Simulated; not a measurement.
## I(V) of Re(0001) + 4 layers Pt(111) / 4.0 Å vacuum / Re(0001)

How does Re(0001) + 4 layers Pt(111) / 4.0 Å vacuum / Re(0001) conduct as the bias rises, and where does the voltage fall?

Program: an electronic-structure code. Level of theory: plane-wave DFT, PBE, PAW files; density and current solved under bias between two reservoirs (Landauer), atoms on ideal sites; PAW set soft_1. Results are calculated unless marked as measured.

## (1) The structure

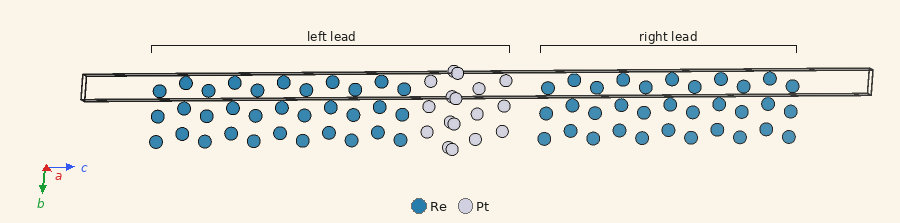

Start, viewed from the side, with the c axis across the page; rhenium blue, platinum light grey. 1×3×1 cells are drawn. Some periodic images of atoms are drawn too.

The cell holds 26 atoms: 22 Re and 4 Pt. Its edges and angles: a = 2.761 Å, b = 2.761 Å, c = 71.692 Å, α = 90.0°, β = 90.0°, γ = 120.0°. It derives from Re and Pt. Regions: left lead, 15 atoms (11 Re and 4 Pt); right lead, 11 atoms (11 Re). Vacuum lies along c.

## (2) Current against voltage

The density is solved on a 8×8 mesh with one point along the slab's normal, since vacuum closes the cell; the transmission takes a finer 24×24 mesh, because tunnelling weighs small parts of the zone. The current is taken at 300 K, and the energy step of 0.036 eV resolves that Fermi function; the density is filled with the wider smearing of 0.1 eV, which the coarser mesh needs. The outer part of each lead acts as a reservoir. Both signs of the bias are run because the two electrodes differ.

input.yaml

```yaml
crystal:
  lattice:
    - [2.7608, 0.0, 0.0]
    - [-1.3804, 2.3909229348, 0.0]
    - [0.0, 0.0, 71.6923855848]
  atoms:
    - { symbol: Re, position: [0.3333333333, 0.6666666667, 0.0976393789] }
    - { symbol: Re, position: [0.6666666667, 0.3333333333, 0.1287319417] }
    - { symbol: Re, position: [0.3333333333, 0.6666666667, 0.1598245045] }
    - { symbol: Re, position: [0.6666666667, 0.3333333333, 0.1909170672] }
    - { symbol: Re, position: [0.3333333333, 0.6666666667, 0.22200963] }
    - { symbol: Re, position: [0.6666666667, 0.3333333333, 0.2531021928] }
    - { symbol: Re, position: [0.3333333333, 0.6666666667, 0.2841947556] }
    - { symbol: Re, position: [0.6666666667, 0.3333333333, 0.3152873184] }
    - { symbol: Re, position: [0.3333333333, 0.6666666667, 0.3463798812] }
    - { symbol: Re, position: [0.6666666667, 0.3333333333, 0.377472444] }
    - { symbol: Re, position: [0.3333333333, 0.6666666667, 0.4085650067] }
    - { symbol: Pt, position: [0.6666666667, 0.3333333333, 0.440044113] }
    - { symbol: Pt, position: [0.0, 0.0, 0.4719097628] }
    - { symbol: Pt, position: [0.3333333333, 0.6666666667, 0.5037754127] }
    - { symbol: Pt, position: [0.6666666667, 0.3333333333, 0.5356410625] }
    - { symbol: Re, position: [0.3333333333, 0.6666666667, 0.5914349933] }
    - { symbol: Re, position: [0.6666666667, 0.3333333333, 0.622527556] }
    - { symbol: Re, position: [0.3333333333, 0.6666666667, 0.6536201188] }
    - { symbol: Re, position: [0.6666666667, 0.3333333333, 0.6847126816] }
    - { symbol: Re, position: [0.3333333333, 0.6666666667, 0.7158052444] }
    - { symbol: Re, position: [0.6666666667, 0.3333333333, 0.7468978072] }
    - { symbol: Re, position: [0.3333333333, 0.6666666667, 0.77799037] }
    - { symbol: Re, position: [0.6666666667, 0.3333333333, 0.8090829328] }
    - { symbol: Re, position: [0.3333333333, 0.6666666667, 0.8401754955] }
    - { symbol: Re, position: [0.6666666667, 0.3333333333, 0.8712680583] }
    - { symbol: Re, position: [0.3333333333, 0.6666666667, 0.9023606211] }
kpoints:
  mp_grid: { grid: [8, 8, 1] }
hamiltonian:
  xc: pbe
  pseudopotentials: { kind: paw, paw: { folder: soft_1 } }
scf:
  occupations: { method: fermi_dirac, width: 0.1 }
  max_iter: 80
output:
  current_voltage:
    leads: [[4, 6], [19, 21]]
    bias: [0.5, -0.5, 1.0, -1.0]
    kmesh: [24, 24]
    de: 0.036
    electrode_ends: [14, 15]
  write_potential: true
  write_density: true
  volumetric_format: npy
  elf: true
```

On the command line:

```sh
$ dft run input.yaml --threads 4 --pin off --max-ram 15360MiB --backend cpu --events-out ev --progress --plain --runs-dir out
```

Numbers of over 12 decimals in the logs are rounded to 6 here.

The log of the run:

```text
Engine: dft, aarch64-unknown-linux-gnu
Pseudopotentials: kind: paw
Pseudopotential: Re, paw, valence charge 15, recommended cutoff 420 eV (normal), soft_1/Re.paw
Pseudopotential: Pt, paw, valence charge 18, recommended cutoff 420 eV (normal), soft_1/Pt.paw
Functional definition: PBE
  parameter kappa = 0.804
  parameter beta = 0.066725
  exchange = pbe_x(kappa = kappa, mu = beta*pi^2/3)
  correlation = pbe_c(beta = beta)
Crystal: 26 atoms, lattice volume = 473.231 Å³
Basis set: ecut = 420 eV, 9209 PW (Γ)
Bands: 242, of which v1, the nominal top of the filled ones, is band 201 counted from 1 (200 counted from 0)
Symmetry: 6 space group operations
Space group: P3m1 (ITA 156), of the structure as read, at distance tolerance 7.8e-5 Å
k-points: 10 of 64 (time reversal used)
Non-local potential: Re, projectors of the file, l = 0: 3, l = 1: 2, l = 2: 2, l = 3: 1
Non-local potential: Pt, projectors of the file, l = 0: 3, l = 1: 2, l = 2: 2, l = 3: 1
PAW form: soft (Blöchl's): semilocal exchange-correlation on the pseudo side does not see the compensation charge
PAW one-centre angular grid: Re, 590 points (default); XC on 64 Gauss nodes
PAW one-centre angular grid: Pt, 590 points (default); XC on 64 Gauss nodes
Initial wavefunctions: pseudopotential atomic-orbital guess
Functional: x = pbe(κ = 0.804, μ = 0.219515), c = pbe(β = 0.066725)
SCF iter   1: F=—  HF=-289245.581147 eV  |F-HF|=—  |Δ(HF+E_count)|=         —  Δρ=1.42e-1  dr2=1.04e4  ethr=3.10e-3  ⟨swp⟩=7.0  Hψ=9084  notcnv=0
preconditioner: auto → LDOS  [metal: Δε(μ)=0.010 eV  Ē_g=5.826 eV  σ=0.100 eV  W_gap=0.02  n_scr=114 (ndim 8)  ℏωp=23.8 eV  f_vac=0.157  D(μ)=20.82/eV (n_scr^D=202)  β→1.0]
SCF iter   2: F=—  HF=-289226.716492 eV  |F-HF|=—  |Δ(HF+E_count)|=    1.89e1  Δρ=7.20e-2  dr2=3.05e2  ethr=3.10e-3  ⟨swp⟩=3.4  Hψ=6402  notcnv=0  defer=61
SCF iter   3: F=—  HF=-289221.828884 eV  |F-HF|=—  |Δ(HF+E_count)|=    4.89e0  Δρ=2.44e-2  dr2=1.27e2  ethr=3.10e-3  ⟨swp⟩=3.1  Hψ=6229  notcnv=0  defer=92
SCF iter   4: F=—  HF=-289220.013717 eV  |F-HF|=—  |Δ(HF+E_count)|=    1.82e0  Δρ=8.44e-3  dr2=6.99e0  ethr=3.10e-3  ⟨swp⟩=2.5  Hψ=4781  notcnv=0  defer=100
SCF iter   5: F=—  HF=-289219.940128 eV  |F-HF|=—  |Δ(HF+E_count)|=   7.36e-2  Δρ=4.25e-3  dr2=1.01e0  ethr=1.74e-3  ⟨swp⟩=2.2  Hψ=3788  notcnv=0  defer=93
SCF iter   6: F=—  HF=-289219.902702 eV  |F-HF|=—  |Δ(HF+E_count)|=   3.74e-2  Δρ=2.01e-3  dr2=8.82e-1  ethr=2.52e-4  ⟨swp⟩=2.6  Hψ=3626  notcnv=0  defer=93
SCF iter   7: F=—  HF=-289219.900130 eV  |F-HF|=—  |Δ(HF+E_count)|=   2.57e-3  Δρ=8.78e-4  dr2=4.89e-2  ethr=2.19e-4  ⟨swp⟩=1.8  Hψ=2622  notcnv=0  defer=93
SCF iter   8: F=—  HF=-289219.897913 eV  |F-HF|=—  |Δ(HF+E_count)|=   2.22e-3  Δρ=5.24e-4  dr2=1.58e-2  ethr=1.22e-5  ⟨swp⟩=2.0  Hψ=3310  notcnv=0  defer=93
SCF iter   9: F=—  HF=-289219.897710 eV  |F-HF|=—  |Δ(HF+E_count)|=   2.03e-4  Δρ=2.28e-4  dr2=1.30e-3  ethr=3.92e-6  ⟨swp⟩=1.8  Hψ=2547  notcnv=0  defer=93
SCF iter  10: F=—  HF=-289219.897653 eV  |F-HF|=—  |Δ(HF+E_count)|=   5.69e-5  Δρ=1.03e-4  dr2=1.22e-3  ethr=3.23e-7  ⟨swp⟩=2.0  Hψ=3209  notcnv=0  defer=93
SCF iter  11: F=—  HF=-289219.897638 eV  |F-HF|=—  |Δ(HF+E_count)|=   1.51e-5  Δρ=3.79e-5  dr2=7.48e-5  ethr=3.04e-7  ⟨swp⟩=1.4  Hψ=2373  notcnv=0  defer=93
SCF iter  12: F=—  HF=-289219.898244 eV  |F-HF|=—  |Δ(HF+E_count)|=   6.06e-4  Δρ=1.03e-5  dr2=3.99e-6  ethr=1.86e-8  ⟨swp⟩=2.0  Hψ=3523  notcnv=0  defer=93
SCF iter  13: F=—  HF=-289219.898244 eV  |F-HF|=—  |Δ(HF+E_count)|=   4.90e-8  Δρ=3.27e-6  dr2=2.35e-7  ethr=9.92e-10  ⟨swp⟩=2.0  Hψ=3226  notcnv=0  defer=93
SCF iter  14: F=-289219.898244 eV  HF=-289219.898244 eV  |F-HF|=3.81e-8  |Δ(HF+E_count)|=   6.23e-9  Δρ=1.51e-6  dr2=4.70e-8  ethr=2.49e-11  ⟨swp⟩=10.6  Hψ=7472  notcnv=0
SCF 1 converged in 14 iterations: F = -289219.898244 eV  dr2 = 4.70e-8
  greatest PAW one-centre occupation: 1.000 electrons in one spin orbital (limit 2), on the Pt atom at site 11 (counted from 0), in its partial waves of l = 0
bias +0 V, iteration  1: dr2 2.85e-1 eV, mean Fermi level 18.5532 eV
bias +0 V, iteration  2: dr2 1.36e-2 eV, mean Fermi level 18.5515 eV
bias +0 V, iteration  3: dr2 1.49e-3 eV, mean Fermi level 18.5531 eV
bias +0 V, iteration  4: dr2 4.99e-5 eV, mean Fermi level 18.5538 eV
bias +0 V, iteration  5: dr2 6.66e-6 eV, mean Fermi level 18.5542 eV
bias +0 V, iteration  6: dr2 1.15e-6 eV, mean Fermi level 18.5543 eV
bias +0 V, iteration  7: dr2 8.63e-8 eV, mean Fermi level 18.5545 eV
bias +0.5 V, iteration  1: dr2 7.07e2 eV, mean Fermi level 18.5177 eV
bias +0.5 V, iteration  2: dr2 1.16e2 eV, mean Fermi level 18.5170 eV
bias +0.5 V, iteration  3: dr2 1.40e0 eV, mean Fermi level 18.5217 eV
bias +0.5 V, iteration  4: dr2 1.83e-2 eV, mean Fermi level 18.5226 eV
bias +0.5 V, iteration  5: dr2 1.54e-3 eV, mean Fermi level 18.5229 eV
bias +0.5 V, iteration  6: dr2 2.32e-4 eV, mean Fermi level 18.5225 eV
bias +0.5 V, iteration  7: dr2 6.71e-6 eV, mean Fermi level 18.5226 eV
bias +0.5 V, iteration  8: dr2 3.48e-6 eV, mean Fermi level 18.5226 eV
bias +0.5 V, iteration  9: dr2 3.89e-7 eV, mean Fermi level 18.5227 eV
bias +0.5 V, iteration 10: dr2 5.30e-8 eV, mean Fermi level 18.5227 eV
bias -0.5 V, iteration  1: dr2 1.92e0 eV, mean Fermi level 18.5839 eV
bias -0.5 V, iteration  2: dr2 4.11e-1 eV, mean Fermi level 18.5835 eV
bias -0.5 V, iteration  3: dr2 5.26e-3 eV, mean Fermi level 18.5833 eV
bias -0.5 V, iteration  4: dr2 1.23e-3 eV, mean Fermi level 18.5833 eV
bias -0.5 V, iteration  5: dr2 3.29e-4 eV, mean Fermi level 18.5834 eV
bias -0.5 V, iteration  6: dr2 8.09e-6 eV, mean Fermi level 18.5834 eV
bias -0.5 V, iteration  7: dr2 2.46e-6 eV, mean Fermi level 18.5834 eV
bias -0.5 V, iteration  8: dr2 6.38e-8 eV, mean Fermi level 18.5834 eV
bias +1 V, iteration  1: dr2 6.66e-1 eV, mean Fermi level 18.4933 eV
bias +1 V, iteration  2: dr2 1.20e-1 eV, mean Fermi level 18.4933 eV
bias +1 V, iteration  3: dr2 5.31e-2 eV, mean Fermi level 18.4937 eV
bias +1 V, iteration  4: dr2 2.51e-2 eV, mean Fermi level 18.4931 eV
bias +1 V, iteration  5: dr2 2.64e-3 eV, mean Fermi level 18.4934 eV
bias +1 V, iteration  6: dr2 7.65e-5 eV, mean Fermi level 18.4932 eV
bias +1 V, iteration  7: dr2 1.56e-5 eV, mean Fermi level 18.4932 eV
bias +1 V, iteration  8: dr2 3.21e-6 eV, mean Fermi level 18.4932 eV
bias +1 V, iteration  9: dr2 7.59e-7 eV, mean Fermi level 18.4932 eV
bias +1 V, iteration 10: dr2 4.08e-8 eV, mean Fermi level 18.4932 eV
bias -1 V, iteration  1: dr2 6.54e0 eV, mean Fermi level 18.6205 eV
bias -1 V, iteration  2: dr2 1.79e0 eV, mean Fermi level 18.6150 eV
bias -1 V, iteration  3: dr2 1.93e-1 eV, mean Fermi level 18.6192 eV
bias -1 V, iteration  4: dr2 1.85e-2 eV, mean Fermi level 18.6181 eV
bias -1 V, iteration  5: dr2 3.69e-3 eV, mean Fermi level 18.6177 eV
bias -1 V, iteration  6: dr2 4.94e-4 eV, mean Fermi level 18.6178 eV
bias -1 V, iteration  7: dr2 3.49e-5 eV, mean Fermi level 18.6179 eV
bias -1 V, iteration  8: dr2 6.56e-6 eV, mean Fermi level 18.6179 eV
bias -1 V, iteration  9: dr2 1.04e-6 eV, mean Fermi level 18.6179 eV
bias -1 V, iteration 10: dr2 1.45e-7 eV, mean Fermi level 18.6179 eV
bias -1 V, iteration 11: dr2 1.36e-8 eV, mean Fermi level 18.6179 eV
transmission: 358 of 3477 steps passed
transmission: 700 of 3477 steps passed
[...]
transmission: 3477 of 3477 steps passed
WARN: The output density's exchange-correlation potential varies sharply where the density is thin. Do not read a vacuum level from v_tot or v_xc, or from such a field of the output density. On a cell that repeats whose density bears no net charge and no dipole along the vacuum's axis use v_es (v_loc + v_h of the components); under efield.dipole_correction with no amplitude use v_es + v_field, which holds any externa [...]
SCF converged after 14 iterations
Free energy (F): -289219.898244 eV
Harris-Foulkes:  -289219.898244 eV  (|F-HF|=3.81e-8)
Internal energy: -289219.027797 eV  (E = F + TS)
E sigma→0 (E₀):  -289219.463020 eV
Entropy (-TS):   -0.870446 eV (-33.479 meV/atom)
Fermi energy:    18.547063 eV
--- Per-component energies (eV) ---
  E_band       = -4233.389652
  E_kinetic    = 13882.543917
  E_local      = -745629.102659  (includes V_loc(G=0)·N_el)
  E_nonlocal   = 2580.527336
  E_hartree    = 368499.073026
  E_xc         = -8768.800602
  E_vxc        = -7461.183558  (∫ρ·V_xc dr)
  E_paw        = -229436.583027  (= ΣΔE_a)
  E_vpaw       = -4604.261137  (= ΣTr[D̂ρ^β])
  E_aug_tail   = 0.005801  (compensation charges beyond the density's cutoff)
  E_ewald      = 309653.308410
  E_smearing   = -0.870446  (= −TS)
  E_closure    = 0.000000  (closes the sum)
  Σ components = -289219.898244   (vs F -289219.898244, Δ=0.00e0)
--- Band table (eV; the first three rows and the last of 10) ---
  k-point 0: bands = [... 197 lower, 17.4693, 17.5134, 17.6124, 17.6124, 17.6167, 17.6167, 17.7228, 17.7228, ... 37 higher]
  k-point 1: bands = [... 197 lower, 17.5961, 17.6086, 17.6721, 17.7053, 17.7299, 17.7636, 17.7816, 17.7931, ... 37 higher]
  k-point 2: bands = [... 197 lower, 17.8999, 17.9161, 18.1526, 18.1654, 18.4185, 18.4310, 18.4903, 18.7127, ... 37 higher]
  k-point 9: bands = [... 197 lower, 18.4975, 18.5302, 18.6854, 18.7009, 18.7685, 19.0793, 19.1140, 19.6722, ... 37 higher]
--- Current–voltage curve ---
  leads      : [4, 6] from 7.00 to 29.29 and [19, 21] from 42.40 to 64.69 Å, reservoirs outside 21.19 and 50.51
  electrodes : end at 38.40 and 42.40 Å
  density    : 308 bands, filled at a thermal energy of 1.000e-1 eV; current at 300 K
  bias (V)   current (A)   every other point   every other energy   edges, levels   drop (V)   electrons moved   misfit (meV)   iterations
        +0      0.0000e0            0.0000e0             0.0000e0        0.0000e0     +0.000            0.00e0           96.5   7
      +0.5     5.1782e-6           4.5232e-6            5.1257e-6       1.9196e-7     +0.417           2.91e-3           52.7   10
      -0.5    -4.5604e-6          -4.4733e-6           -4.5667e-6       6.9731e-8     -0.437          -5.69e-3          111.9   8
        +1     1.0656e-5           1.1041e-5            1.0661e-5       3.5737e-7     +0.890           9.00e-3           76.6   10
        -1    -7.9496e-6          -8.1388e-6           -7.9381e-6       2.8500e-7     -0.925          -1.44e-2          124.5   11
  At 0 V the conductance is 9.7246e-6 S, 1.4732e14 S/m².
```

Wall time 28 min (4 threads of Arm Neoverse V1, shared host); peak memory 3.9 GiB; 85 min of CPU time.

Numbers from this step:

| Item | Value |
| --- | --- |
| free energy | -289219.8982 eV |
| energy at zero smearing | -289219.4630 eV |
| Fermi energy | 18.55 eV |
| conductance at 0 V | 1.47e14 S/m² |
| conductance at 0 V per cell | 0.1255 G₀ |
| current at 0.5 V | 5.18e-6 A |
| voltage drop at 0.5 V | 0.4172 V |
| current at -0.5 V | -4.56e-6 A |
| voltage drop at -0.5 V | -0.4365 V |
| current at 1 V | 1.07e-5 A |
| voltage drop at 1 V | 0.8898 V |
| current at -1 V | -7.95e-6 A |
| voltage drop at -1 V | -0.9249 V |
| cell area | 6.601 Å² |
| I/V at the lowest positive bias, per cell | 0.1337 G₀ |

Cell area 6.601 Å². Table of current through one cell, I by bias:

| bias (V) | current through one cell, I (μA) |
| --- | --- |
| -1.000 | -7.95 |
| -0.500 | -4.56 |
| 0.000 | 0 |
| 0.500 | 5.18 |
| 1.000 | 10.7 |

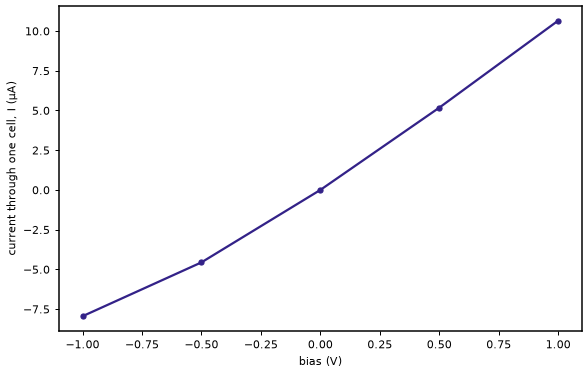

Current through one cell, I against bias.

Curves for up to five of the biases; the window between the two Fermi levels is ±V/2. The transmission per spin, zone mean by energy, zero at the mean Fermi level; read off at these points:

| energy (eV) | 0 V | 0.5 V | -0.5 V | 1 V | -1 V |
| --- | --- | --- | --- | --- | --- |
| -0.60 | - | - | - | 0.0738 | 0.0985 |
| -0.40 | - | 0.157 | 0.147 | 0.103 | 0.170 |
| -0.25 | 0.166 | 0.123 | 0.119 | 0.170 | 0.146 |
| -0.20 | 0.140 | 0.126 | 0.125 | 0.214 | 0.109 |
| -0.11 | 0.107 | 0.156 | 0.192 | 0.189 | 0.102 |
| -0.07 | 0.107 | 0.159 | 0.140 | 0.175 | 0.105 |
| 0.00 | 0.128 | 0.128 | 0.0946 | 0.159 | 0.0878 |
| 0.11 | 0.169 | 0.105 | 0.0961 | 0.152 | 0.107 |
| 0.20 | 0.192 | 0.123 | 0.0923 | 0.135 | 0.0905 |
| 0.40 | - | 0.174 | 0.128 | 0.0809 | 0.0544 |
| 0.47 | - | 0.154 | 0.144 | 0.0900 | 0.0905 |
| 0.60 | - | - | - | 0.136 | 0.143 |
| 0.65 | - | - | - | 0.155 | 0.110 |

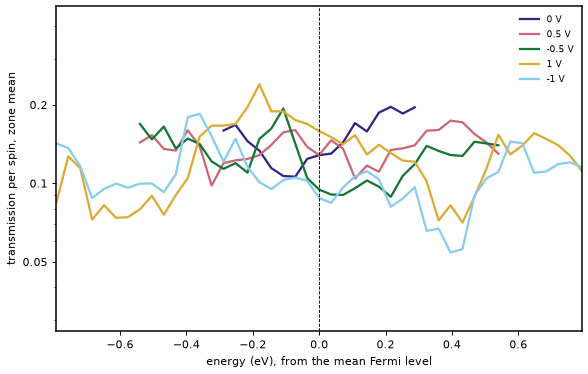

Transmission per spin, zone mean against energy.

The open channels of the leads at 0 V, zone mean by energy, zero at the Fermi level:

| energy (eV) | channels left | channels right |
| --- | --- | --- |
| -0.288 | 1.44 | 1.42 |
| -0.252 | 1.43 | 1.37 |
| -0.216 | 1.36 | 1.39 |
| -0.180 | 1.44 | 1.44 |
| -0.144 | 1.42 | 1.36 |
| -0.108 | 1.30 | 1.30 |
| -0.072 | 1.32 | 1.31 |
| -0.036 | 1.29 | 1.28 |
| 0.000 | 1.26 | 1.26 |
| 0.036 | 1.26 | 1.27 |
| 0.072 | 1.26 | 1.33 |
| 0.108 | 1.29 | 1.29 |
| 0.144 | 1.29 | 1.29 |
| 0.180 | 1.30 | 1.28 |
| 0.216 | 1.30 | 1.31 |
| 0.252 | 1.35 | 1.34 |
| 0.288 | 1.34 | 1.34 |

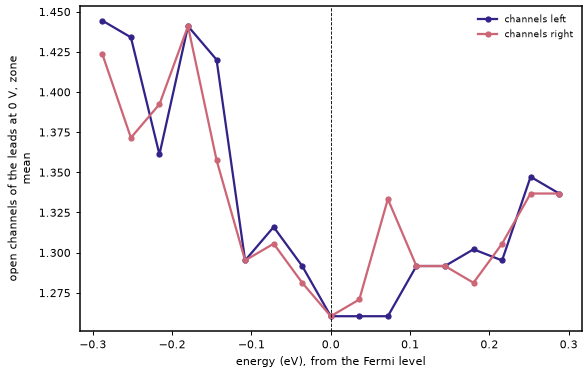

Open channels of the leads at 0 V, zone mean against energy.

The Hartree potential energy less that at 0 V, planar mean (0.5 V) oscillates, so the rows of the table below give means over windows of 10 Å about each position, cut where the curve ends. Its maxima inside the range that stand out by 2 % of the span (Å: eV): 6.0: 0.219, 27.1: 0.171, 31.6: 0.165, 34.0: 0.172, 36.1: 0.186, 38.5: 0.189, 42.4: -0.0592, 45.6: -0.178, 49.1: -0.218. Its minima: 25.9: 0.155, 30.4: 0.149, 32.8: 0.134, 34.7: 0.141, 37.6: 0.138, 41.9: -0.0829, 44.8: -0.194, 47.9: -0.230, 64.7: -0.282.

The Hartree potential energy less that at 0 V, planar mean by z; means over each step:

| z (Å) | 0.5 V (eV) | -0.5 V (eV) | 1 V (eV) | -1 V (eV) |
| --- | --- | --- | --- | --- |
| 0 | 0.0879 | -0.0914 | 0.178 | -0.180 |
| 10 | 0.216 | -0.219 | 0.436 | -0.434 |
| 20 | 0.188 | -0.200 | 0.399 | -0.413 |
| 30 | 0.159 | -0.174 | 0.348 | -0.385 |
| 40 | 0.0266 | -0.00317 | 0.0258 | 5.1e-4 |
| 50 | -0.232 | 0.244 | -0.495 | 0.515 |
| 60 | -0.278 | 0.276 | -0.556 | 0.560 |
| 70 | -0.189 | 0.186 | -0.376 | 0.376 |

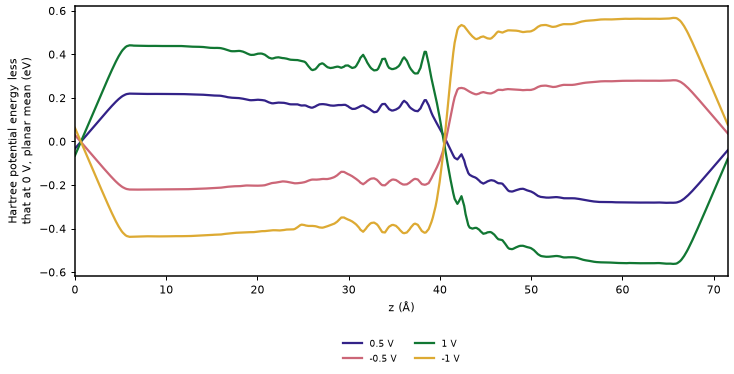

Hartree potential energy less that at 0 V, planar mean, plotted against z.

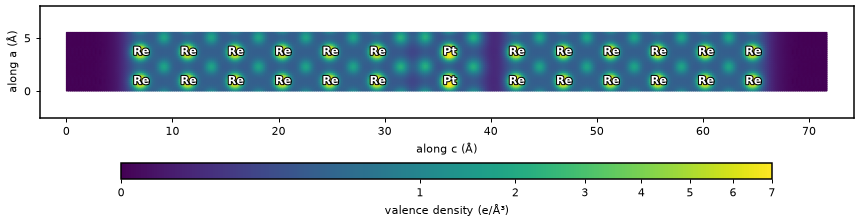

Valence density in the ca plane at fractional y = 0.667, with atoms of Re and Pt within 0.2 Å of it. It is the smooth field of the valence electrons, not physical close to the nuclei. The colour scale is stretched toward low values.

[end of part 1 of 2]

[Logs are printed without paths, hosts, clocks, repeated set-up lines and the standing remarks that a program may print on its own settings, such as how far it seeks lower states.]

[Hosts, paths, dates, database ids (printed as entryN), source tags and the programs' standing remarks are cut or masked in the printed files.]
